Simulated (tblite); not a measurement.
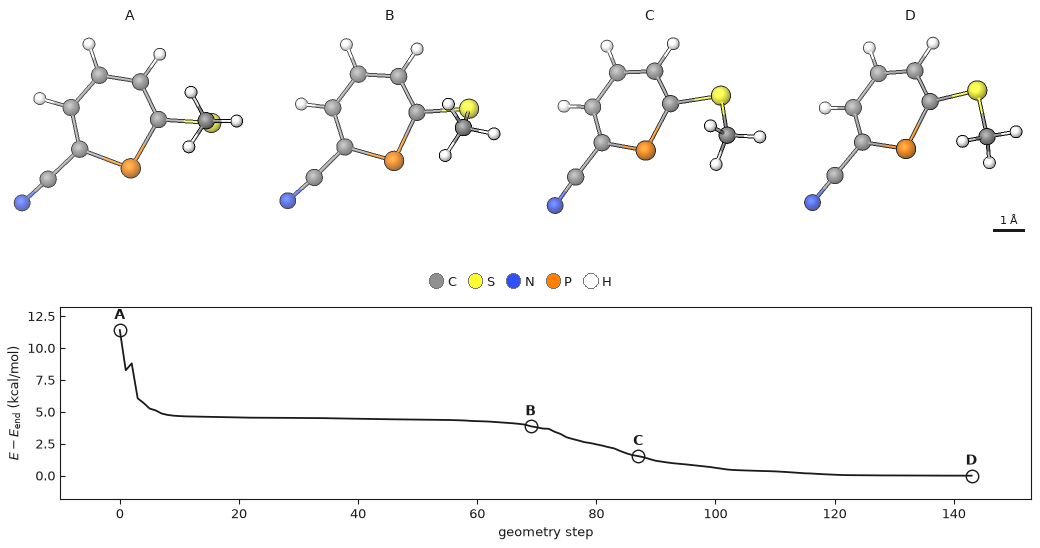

Frames of a relaxation of C7H6NPS, marked on the history of the run. A ball-and-stick model, seen at a tilt.

These are results of tblite, GFN2-xTB geometry optimisation, gas phase, not measurements. 

**What happens along the run?**

The energy falls by 11.4 kcal/mol in 143 geometry steps. An H atom moves most after the best rigid fit: 1.66 Å. Largest moves by element: H 1.66 Å, S 1.38 Å, P 1.08 Å, C 0.78 Å, N 0.70 Å. Among the contacts that change: C–P 1.835 → 1.754 Å, C–C 1.409 → 1.385 Å, C–S 1.786 → 1.763 Å, C–C 1.432 → 1.411 Å. Among the angles between lasting bonds that change: S–C–C 120.8° → 115.2°, S–C–P 116.0° → 119.9°, C–C–P 123.0° → 126.3°. Among other motions, torsion angles change about C–S by about 90°. From step 0 to 69: an H atom moves most (0.50 Å), energy −7.54 kcal/mol. From step 69 to 87: P and H atoms move most (0.73 Å), energy −2.34 kcal/mol. From step 87 to 143: an H atom moves most (0.58 Å), energy −1.53 kcal/mol.

```
step  E − E(0), kcal/mol
   0                0.00
   1               -3.15
   2               -2.61
   3               -5.35
   4               -5.72
   5               -6.15
   6               -6.29
   7               -6.54
   8               -6.65
   9               -6.71
  10               -6.74
  17               -6.82
  24               -6.87
  31               -6.89
  38               -6.94
  45               -6.99
  52               -7.03
  59               -7.12
  66               -7.31
  73               -7.97
  80               -8.96
  87               -9.88
  94              -10.48
 101              -10.88
 108              -11.04
 115              -11.23
 122              -11.37
 129              -11.39
 136              -11.41
 143              -11.41
```

Timing: the GFN2-xTB geometry optimisation behind this (16 atoms in its input) took 1.2 s (wall time) on one thread of Arm Neoverse V1, with a peak memory of 0.18 GiB. The host was shared with other jobs, which can slow a run.
